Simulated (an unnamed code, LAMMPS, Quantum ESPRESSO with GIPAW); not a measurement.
# NMR parameters of a model of silicate glass, Si8Li6O19, part 2 of 3

LAMMPS, the unnamed code and Quantum ESPRESSO with GIPAW; PBE.

So far: Melt and quench; DFT relaxation.

### Step 2. DFT relaxation (continued)

Level of this step: DFT, PBE, plane waves, PAW, scalar-relativistic, relaxation; PAW set soft_1 (unnamed code).

The steps of the relaxation (22 of 38):

```tsv
step	energy less that of the first step (eV)	largest force component (eV/Å)	pressure (GPa)	volume (Å³)
1	0.0000	2.5455	5.72	398.86
3	-2.4419	0.6697	-0.38	411.68
5	-2.7200	0.7870	-0.28	408.74
6	-2.7890	0.2948	0.00	407.33
8	-2.8856	0.2319	-0.15	407.79
10	-2.9569	0.2533	0.36	404.98
12	-2.9699	0.2168	-0.42	406.23
13	-2.9907	0.1477	-0.08	405.83
15	-3.0498	0.1481	-0.11	404.41
17	-3.0670	0.0677	-0.07	404.63
19	-3.0830	0.1305	0.05	404.64
20	-3.0852	0.0945	0.01	405.20
22	-3.0878	0.0624	0.03	404.81
24	-3.0894	0.0724	-0.05	405.02
26*	-3.4269	0.0305	1.01	404.75
27	-3.4845	0.0464	0.66	406.90
29	-3.5291	0.1709	-0.14	414.48
31	-3.5377	0.0914	-0.04	414.10
33	-3.5399	0.0410	0.03	414.00
34	-3.5386	0.0393	-0.04	414.17
36	-3.5401	0.0495	0.01	413.88
38*	-3.5741	0.0069	0.06	414.08
```

Relaxation steps marked * repeat the geometry before them on a plane-wave basis chosen anew for their cell, so energy and pressure can jump there. Other such steps can lie between the rows shown. Relaxation steps 16, 22, 24, 30, 32, 34, 36 were tried and not accepted.

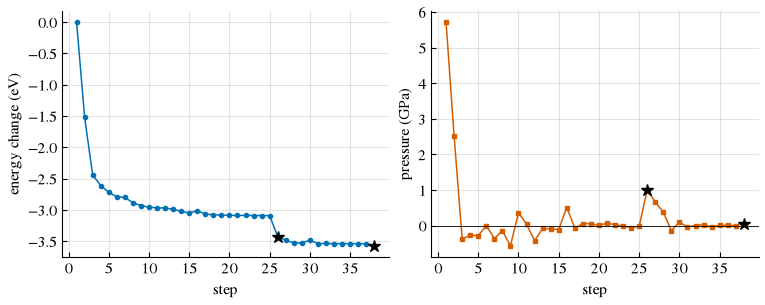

Energy and pressure along the relaxation. Stars mark steps on a basis chosen anew.

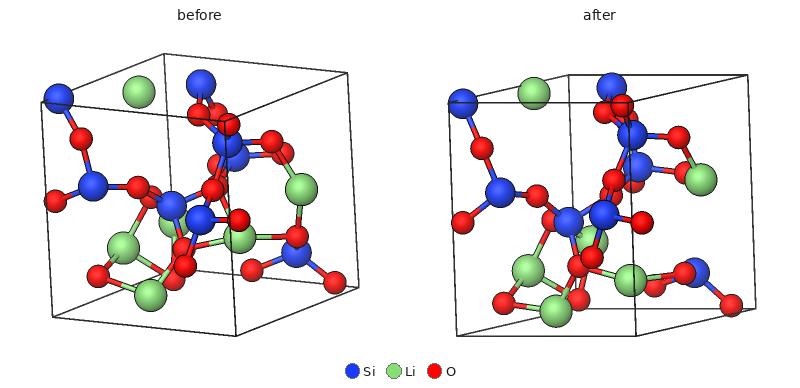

The structure before and after the relaxation, drawn at the same scale. Bonds to atoms that aren't drawn are left out.

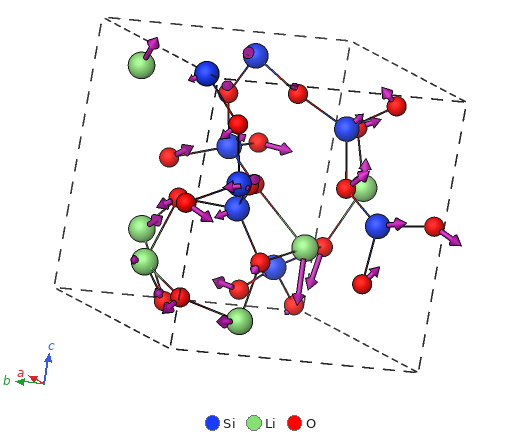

Displacements in the relaxation, exaggerated, measured against the changing cell; the longest in the cell stands for 1.16 Å. Bonds to atoms that aren't drawn are left out. Some periodic images of atoms are drawn too.

```tsv
cell as run	before	after	change
a (Å)	7.361	7.114	-3.4 %
b (Å)	7.361	7.251	-1.5 %
c (Å)	7.361	8.261	+12.2 %
α (°)	90.00	99.41	+10.5 %
β (°)	90.00	99.82	+10.9 %
γ (°)	90.00	89.84	-0.2 %
volume (Å³/atom)	12.09	12.55	+3.8 %
```

The atoms that moved most (Å, as changes of fractional coordinates times the final cell):

```tsv
atom	dx	dy	dz	length
Li12	-0.434	0.170	-1.061	1.159
O29	-0.320	0.318	-0.833	0.947
Li9	-0.481	0.030	0.625	0.790
O31	-0.547	-0.463	-0.011	0.717
O30	0.597	0.284	0.033	0.662
O18	-0.493	-0.380	-0.221	0.660
O24	-0.367	-0.224	0.436	0.612
Li14	0.235	-0.450	0.195	0.544
```

Final coordinates:

```
Si Li O
1.0
     7.08325   -0.01908   -0.65624
    -0.01908    7.22348   -0.63552
    -0.65624   -0.63552    8.21004
Si Li O
8 6 19
Direct
  0.44401 0.65293 0.43579
  0.03364 0.17694 0.51517
  0.68795 0.55066 0.98236
  0.78886 0.48671 0.63055
  0.13384 0.01064 0.97900
  0.38186 0.23837 0.81608
  0.08795 0.78825 0.60357
  0.84575 0.23026 0.17162
  0.65519 0.96337 0.96147
  0.30361 0.64574 0.07146
  0.50890 0.93077 0.22019
  0.41863 0.30050 0.18916
  0.64078 0.03979 0.59392
  0.78716 0.75764 0.31108
  0.08421 0.87973 0.79393
  0.29198 0.72185 0.56540
  0.80993 0.55513 0.83008
  0.00224 0.94597 0.48539
  0.92466 0.08503 0.02180
  0.57404 0.49768 0.53518
  0.25154 0.20136 0.95761
  0.01948 0.24357 0.33528
  0.57910 0.83071 0.42746
  0.23101 0.24883 0.63971
  0.93203 0.61262 0.55183
  0.65743 0.75504 0.07813
  0.25500 0.90215 0.11013
  0.54040 0.08868 0.78697
  0.64349 0.15064 0.19265
  0.82063 0.43976 0.11890
  0.84946 0.26352 0.59856
  0.47359 0.45047 0.90289
  0.34835 0.53936 0.25904
```

### Step 3. Field gradients

Nuclei with spin above ½ feel the field gradient, which sets the width and offset of their lines. It is a ground-state property, so one SCF run gives it.

This step: DFT, PBE, plane waves, PAW, scalar-relativistic, field gradients; PAW set soft_1, on the relaxed atoms.

The input, input.yaml:

```yaml
crystal:
  lattice:
    - [7.08324795, -0.01907519, -0.65624175]
    - [-0.01907519, 7.22347907, -0.63551611]
    - [-0.65624175, -0.63551611, 8.21004455]
  atoms:
    - { symbol: Si, position: [0.44401352, 0.65293217, 0.43579033] }
    - { symbol: Si, position: [0.03364175, 0.17693556, 0.515174] }
[... 25 atom lines left out ...]
    - { symbol: O, position: [0.54040099, 0.08867806, 0.78696793] }
    - { symbol: O, position: [0.64349225, 0.15063696, 0.19264887] }
    - { symbol: O, position: [0.82063414, 0.43976151, 0.11890347] }
    - { symbol: O, position: [0.84946148, 0.26351886, 0.59856215] }
    - { symbol: O, position: [0.47359374, 0.45046529, 0.90288704] }
    - { symbol: O, position: [0.348345, 0.53935867, 0.25904366] }
  symmetry: { detect: false }
kpoints:
  mp_grid: { grid: [2, 2, 2] }
scf:
  occupations: { method: fixed }
hamiltonian:
  xc: pbe
  pseudopotentials: { kind: paw, frozen_core: stored, paw: { folder: soft_1 } }
output:
  forces: true
  stress: true
  efg: { quadrupole_moments_barn: { Li: -0.0401, O: -0.02558 } }
  write_density: true
  write_potential: true
  elf: true
  volumetric_format: npy
```

Command:

```
> dft run input.yaml --threads 4 --pin off --max-ram 14336MiB --backend cpu --events-out ev --progress --plain --runs-dir out
```

Numbers of over 12 decimals in the logs are rounded to 6 here.

What it wrote:

```text
[... set-up, SCF cycles and energies left out ...]
--- PAW observables at the nuclei: V_zz in 10²¹ V/m², potentials from the cell's mean, atoms counted from 1 ---
  atom   1  Si V_zz =    -4.001192   η = 0.6581   by run symmetry: not_imposed
            electrostatic potential = -1354.912911 V   contact ρ = none
  atom   2  Si V_zz =    -1.827303   η = 0.2962   by run symmetry: not_imposed
            electrostatic potential = -1353.088235 V   contact ρ = none
  atom   3  Si V_zz =    -3.187727   η = 0.2186   by run symmetry: not_imposed
            electrostatic potential = -1353.957838 V   contact ρ = none
  atom   4  Si V_zz =    -1.616480   η = 0.9030   by run symmetry: not_imposed
            electrostatic potential = -1353.427961 V   contact ρ = none
  atom   5  Si V_zz =    -4.056359   η = 0.3330   by run symmetry: not_imposed
            electrostatic potential = -1354.239279 V   contact ρ = none
  atom   6  Si V_zz =    -3.613030   η = 0.3277   by run symmetry: not_imposed
            electrostatic potential = -1353.976251 V   contact ρ = none
  atom   7  Si V_zz =    -2.300335   η = 0.3995   by run symmetry: not_imposed
            electrostatic potential = -1353.321074 V   contact ρ = none
  atom   8  Si V_zz =    -2.629424   η = 0.5469   by run symmetry: not_imposed
            electrostatic potential = -1354.045468 V   contact ρ = none
  atom   9  Li V_zz =    -0.360636   η = 0.2188   by run symmetry: not_imposed   C_q = +0.3497 MHz
            electrostatic potential = -167.426015 V   contact ρ = none
  atom  10  Li V_zz =    +0.324165   η = 0.9878   by run symmetry: not_imposed   C_q = -0.3143 MHz
            electrostatic potential = -167.303466 V   contact ρ = none
  atom  11  Li V_zz =    +0.166516   η = 0.2203   by run symmetry: not_imposed   C_q = -0.1615 MHz
            electrostatic potential = -168.093966 V   contact ρ = none
  atom  12  Li V_zz =    -0.417340   η = 0.7421   by run symmetry: not_imposed   C_q = +0.4047 MHz
            electrostatic potential = -167.305850 V   contact ρ = none
  atom  13  Li V_zz =    +0.385289   η = 0.9770   by run symmetry: not_imposed   C_q = -0.3736 MHz
            electrostatic potential = -167.127331 V   contact ρ = none
  atom  14  Li V_zz =    +0.237638   η = 0.9022   by run symmetry: not_imposed   C_q = -0.2304 MHz
            electrostatic potential = -166.394991 V   contact ρ = none
  atom  15  O  V_zz =   +10.263509   η = 0.0670   by run symmetry: not_imposed   C_q = -6.3482 MHz
            electrostatic potential = -618.004867 V   contact ρ = none
  atom  16  O  V_zz =   +10.191659   η = 0.1735   by run symmetry: not_imposed   C_q = -6.3038 MHz
            electrostatic potential = -618.385503 V   contact ρ = none
  atom  17  O  V_zz =    +9.413841   η = 0.2423   by run symmetry: not_imposed   C_q = -5.8227 MHz
            electrostatic potential = -618.019839 V   contact ρ = none
  atom  18  O  V_zz =    +8.924058   η = 0.5839   by run symmetry: not_imposed   C_q = -5.5197 MHz
            electrostatic potential = -617.488505 V   contact ρ = none
  atom  19  O  V_zz =    +9.262314   η = 0.4511   by run symmetry: not_imposed   C_q = -5.7289 MHz
            electrostatic potential = -618.178732 V   contact ρ = none
  atom  20  O  V_zz =    +8.763171   η = 0.3068   by run symmetry: not_imposed   C_q = -5.4202 MHz
            electrostatic potential = -618.479030 V   contact ρ = none
  atom  21  O  V_zz =    +8.381995   η = 0.5099   by run symmetry: not_imposed   C_q = -5.1844 MHz
            electrostatic potential = -618.154648 V   contact ρ = none
  atom  22  O  V_zz =    +9.570242   η = 0.3525   by run symmetry: not_imposed   C_q = -5.9194 MHz
            electrostatic potential = -618.009544 V   contact ρ = none
  atom  23  O  V_zz =    +5.463766   η = 0.1451   by run symmetry: not_imposed   C_q = -3.3795 MHz
            electrostatic potential = -619.733291 V   contact ρ = none
  atom  24  O  V_zz =   +10.634773   η = 0.1675   by run symmetry: not_imposed   C_q = -6.5778 MHz
            electrostatic potential = -617.842104 V   contact ρ = none
  atom  25  O  V_zz =    +9.772298   η = 0.3046   by run symmetry: not_imposed   C_q = -6.0444 MHz
            electrostatic potential = -617.656055 V   contact ρ = none
  atom  26  O  V_zz =    +4.834820   η = 0.1662   by run symmetry: not_imposed   C_q = -2.9904 MHz
            electrostatic potential = -619.485082 V   contact ρ = none
  atom  27  O  V_zz =    +4.719577   η = 0.3256   by run symmetry: not_imposed   C_q = -2.9192 MHz
            electrostatic potential = -619.882087 V   contact ρ = none
  atom  28  O  V_zz =    +5.234261   η = 0.3749   by run symmetry: not_imposed   C_q = -3.2375 MHz
            electrostatic potential = -619.732066 V   contact ρ = none
  atom  29  O  V_zz =    +5.316173   η = 0.2478   by run symmetry: not_imposed   C_q = -3.2882 MHz
            electrostatic potential = -619.523724 V   contact ρ = none
  atom  30  O  V_zz =    +9.289498   η = 0.3634   by run symmetry: not_imposed   C_q = -5.7458 MHz
            electrostatic potential = -618.129483 V   contact ρ = none
  atom  31  O  V_zz =    +8.417011   η = 0.7480   by run symmetry: not_imposed   C_q = -5.2061 MHz
            electrostatic potential = -617.623706 V   contact ρ = none
  atom  32  O  V_zz =    +9.218262   η = 0.3549   by run symmetry: not_imposed   C_q = -5.7017 MHz
            electrostatic potential = -617.954936 V   contact ρ = none
  atom  33  O  V_zz =    +5.148274   η = 0.1648   by run symmetry: not_imposed   C_q = -3.1843 MHz
            electrostatic potential = -620.266512 V   contact ρ = none
--- Band table (eV; the first three rows and the last of 8) ---
[...]
```

The job ended after 8.2 s (4 threads of Intel Xeon Platinum 8375C at 2.90GHz (Ice Lake), shared host; peak memory 1.3 GiB; 31 s of CPU time).

The largest coupling is 6.6 MHz, on O24 (bridging Si-O-Si).

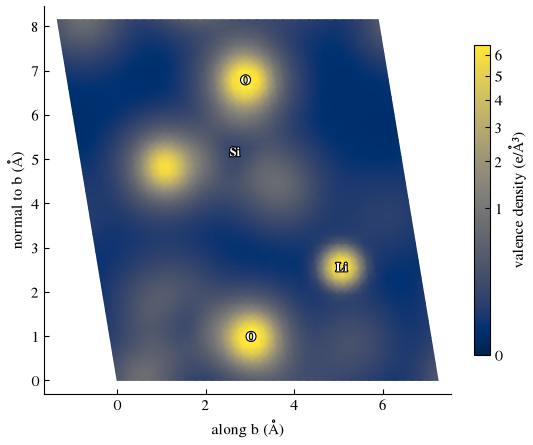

Valence density in the bc plane at fractional x = 0.810, with atoms of Si and Li and O within 0.2 Å of it. It is the smooth field of the valence electrons, not physical close to the nuclei. The colour scale is stretched toward low values.

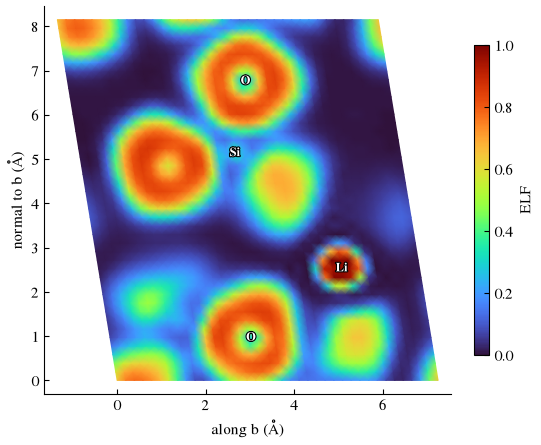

ELF in the bc plane at fractional x = 0.810, with atoms of Si and Li and O within 0.2 Å of it. It is the smooth field of the valence electrons, not physical close to the nuclei.

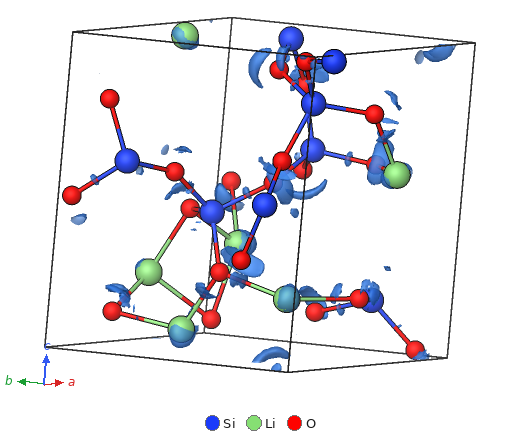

Surface of ELF = 0.85. Bonds to atoms that aren't drawn are left out.

### Step 4. Ground state in pw.x

The magnetic response is built on the occupied wave functions of its own program, converged tightly since errors pass straight into the currents.

A patched development version of Quantum ESPRESSO. The PAW files were made with ld1.x from the pslibrary 1.0.0 recipes, with GIPAW reconstruction switched on.

The input, scf.in:

```
&control
  calculation = 'scf'
  prefix = 'x'
  outdir = './tmp/'
  pseudo_dir = './'
/
&system
  ibrav = 0
  nat = 33
  ntyp = 3
  ecutwfc = 50
  ecutrho = 330
  nbnd = 82
  nosym = .true.
/
&electrons
  conv_thr = 1.0d-09
  mixing_beta = 0.7
  electron_maxstep = 100
/
ATOMIC_SPECIES
  Si 28.085 Si.pbe-n-kjpaw_psl.1.0.0-gipaw.UPF
  Li 6.940 Li.pbe-sl-kjpaw_psl.1.0.0-gipaw.UPF
  O 15.999 O.pbe-n-kjpaw_psl.1.0.0-gipaw.UPF
CELL_PARAMETERS angstrom
  7.08324795 -0.01907519 -0.65624175
  -0.01907519 7.22347907 -0.63551611
  -0.65624175 -0.63551611 8.21004455
ATOMIC_POSITIONS crystal
  Si 0.44401352 0.65293217 0.43579033
  Si 0.03364175 0.17693556 0.51517400
  Si 0.68795432 0.55065644 0.98236300
  Si 0.78885673 0.48670927 0.63055015
  Si 0.13384032 1.01064274 0.97900237
  Si 0.38185550 0.23837057 0.81608460
  Si 0.08794958 0.78824955 0.60356684
  Si 0.84574654 0.23025891 0.17161667
  Li 0.65518604 0.96336808 0.96147489
  Li 0.30360962 0.64574060 0.07146468
  Li 0.50890358 0.93076887 0.22019499
  Li 0.41863175 0.30050149 0.18916352
  Li 0.64078351 0.03979262 0.59391868
  Li 0.78716346 0.75764355 0.31107957
  O 0.08420896 0.87973144 0.79392895
  O 0.29198244 0.72184581 0.56540104
  O 0.80993316 0.55513267 0.83008162
  O 0.00223617 -0.05402997 0.48538833
  O 0.92465895 0.08502806 0.02180351
  O 0.57404471 0.49767513 0.53517567
  O 0.25153911 0.20135538 0.95761449
  O 0.01947706 0.24357393 0.33528077
  O 0.57909897 0.83071163 0.42745713
  O 0.23100574 0.24883244 0.63971284
  O 0.93203174 0.61262050 0.55183193
  O 0.65743007 0.75504091 0.07813314
  O 0.25500309 0.90214531 0.11013119
  O 0.54040099 0.08867806 0.78696793
  O 0.64349225 0.15063696 0.19264887
  O 0.82063414 0.43976151 0.11890347
  O 0.84946148 0.26351886 0.59856215
  O 0.47359374 0.45046529 0.90288704
  O 0.34834500 0.53935867 0.25904366
K_POINTS automatic
  2 2 2 1 1 1
```

Command:

```
> mpirun -np 4 pw.x -nk 2 -in scf.in > scf.out
```

What it wrote:

```text
bravais-lattice index     =            0
     lattice parameter (alat)  =      13.4428  a.u.
     unit-cell volume          =    2794.3647 (a.u.)^3
     number of atoms/cell      =           33
     number of atomic types    =            3
     number of electrons       =       164.00
     number of Kohn-Sham states=           82
     kinetic-energy cutoff     =      50.0000  Ry
     charge density cutoff     =     330.0000  Ry
     scf convergence threshold =      1.0E-09
     mixing beta               =       0.7000
     number of iterations used =            8  plain     mixing
     Exchange-correlation= SLA-PW-PBX-PBC
                           (   1   4   3   4   0   0   0)
[...]
Si                4.00    28.08500     Si( 1.00)
     Li                3.00     6.94000     Li( 1.00)
     O                 6.00    15.99900     O ( 1.00)

     No symmetry found
[...]
number of k points=     4
[...]
Dense  grid:   282869 G-vectors     FFT dimensions: (  80,  80,  96)

     Smooth grid:   133463 G-vectors     FFT dimensions: (  64,  64,  72)

     Check: negative core charge=   -0.000003

     Initial potential from superposition of free atoms

     starting charge     163.9679, renormalised to     164.0000
     Starting wfcs are  138 randomized atomic wfcs

     Self-consistent Calculation

     iteration #  1     ecut=    50.00 Ry     beta= 0.70
     Davidson diagonalization with overlap
     ethr =  1.00E-02,  avg # of iterations =  2.0

     total energy              =   -1252.67047562 Ry
     estimated scf accuracy    <       9.89146556 Ry

     iteration #  2     ecut=    50.00 Ry     beta= 0.70
     Davidson diagonalization with overlap
     ethr =  6.03E-03,  avg # of iterations =  6.5

     total energy              =   -1257.99112708 Ry
     estimated scf accuracy    <       5.62841602 Ry

     iteration #  3     ecut=    50.00 Ry     beta= 0.70
     Davidson diagonalization with overlap
     ethr =  3.43E-03,  avg # of iterations =  2.5

     total energy              =   -1258.07179809 Ry
     estimated scf accuracy    <       1.32711068 Ry

     iteration #  4     ecut=    50.00 Ry     beta= 0.70
     Davidson diagonalization with overlap
     ethr =  8.09E-04,  avg # of iterations =  6.2

     total energy              =   -1259.09524507 Ry
     estimated scf accuracy    <       0.65822113 Ry

     iteration #  5     ecut=    50.00 Ry     beta= 0.70
     Davidson diagonalization with overlap
     ethr =  4.01E-04,  avg # of iterations =  4.0

     total energy              =   -1259.17579175 Ry
     estimated scf accuracy    <       0.09438022 Ry

     iteration #  6     ecut=    50.00 Ry     beta= 0.70
     Davidson diagonalization with overlap
     ethr =  5.75E-05,  avg # of iterations = 13.0

     total energy              =   -1259.35254325 Ry
     estimated scf accuracy    <       1.31224854 Ry

[...]
c_bands:  1 eigenvalues not converged
[...]
total energy              =   -1259.24449829 Ry
[...]
iteration # 24     ecut=    50.00 Ry     beta= 0.70
     Davidson diagonalization with overlap
     ethr =  7.65E-12,  avg # of iterations =  5.5

     total energy              =   -1259.24449829 Ry
     estimated scf accuracy    <          1.9E-09 Ry

     iteration # 25     ecut=    50.00 Ry     beta= 0.70
     Davidson diagonalization with overlap
     ethr =  1.19E-12,  avg # of iterations =  9.2

     total energy              =   -1259.24449830 Ry
     estimated scf accuracy    <          1.2E-09 Ry

     iteration # 26     ecut=    50.00 Ry     beta= 0.70
     Davidson diagonalization with overlap
     ethr =  7.06E-13,  avg # of iterations =  5.2

     End of self-consistent calculation
     [one-electron energies left out]

!    total energy              =   -1259.24449830 Ry
     total all-electron energy =     -7594.102334 Ry
     estimated scf accuracy    <          1.8E-10 Ry

     The total energy is the sum of the following terms:
     one-electron contribution =    -419.73760531 Ry
     hartree contribution      =     287.64229272 Ry
     xc contribution           =    -216.52993140 Ry
     ewald contribution        =    -444.67628482 Ry
     one-center paw contrib.   =    -465.94296949 Ry

     convergence has been achieved in  26 iterations
[...]
JOB DONE.
```

[end of part 2 of 3]

[Banner, clock, file and message-heading lines were taken out of the pw.x and gipaw.x logs.]

[Logs are printed without paths, hosts, clocks, repeated set-up lines and the standing remarks that a program may print on its own settings, such as how far it seeks lower states.]

[Hosts, paths, dates, database ids (printed as entryN), source tags and the programs' standing remarks are cut or masked in the printed files.]

[Where a shifted k mesh is named, it is that of the shielding runs; field gradients and relaxations by the unnamed code can have run on the unshifted mesh.]

[This study's Quantum ESPRESSO runs used a patched development version (8.0dev).]
